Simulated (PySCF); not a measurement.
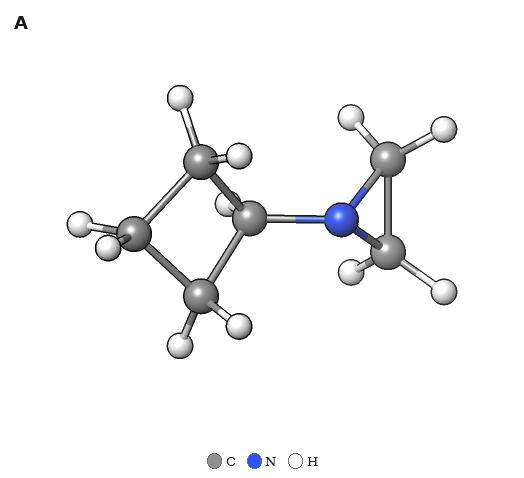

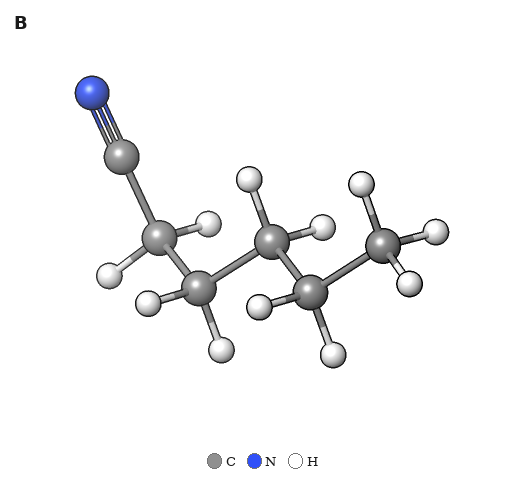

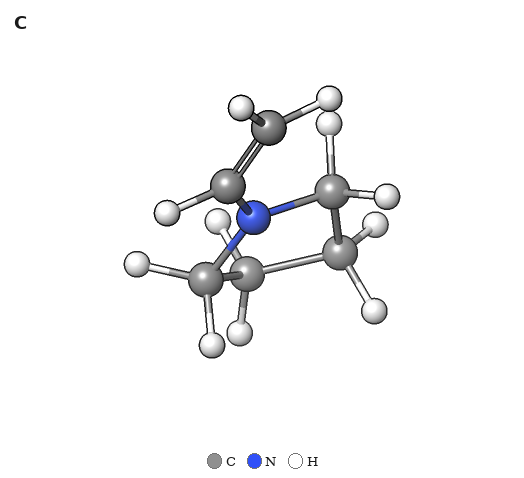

3 stationary structures of one formula. Geometries: PBE0-D3(BJ)/def2-SVP. Electronic energies: PBE0-D3(BJ)/def2-SVP (PySCF 2.14.0), without zero-point energy. No frequency run is at hand to confirm each as a minimum. Each is one conformer, not always the lowest.

How are they related?

Answer. They are constitutional isomers of C6H11N: A `C1CC(N2CC2)C1`, B `CCCCCC#N`, C `C=CN1CCCC1`.

Which is lowest in energy, and by how much?

Answer. B is lowest; C lies 22.8 kJ/mol above it, A lies 147.1 kJ/mol above it.

Cost: 3 timed runs behind this (PBE0-D3(BJ)/def2-SVP geometry optimisation; inputs of 18 atoms) took 46 s to 2.8 min of wall time each, on one thread (processor not recorded).
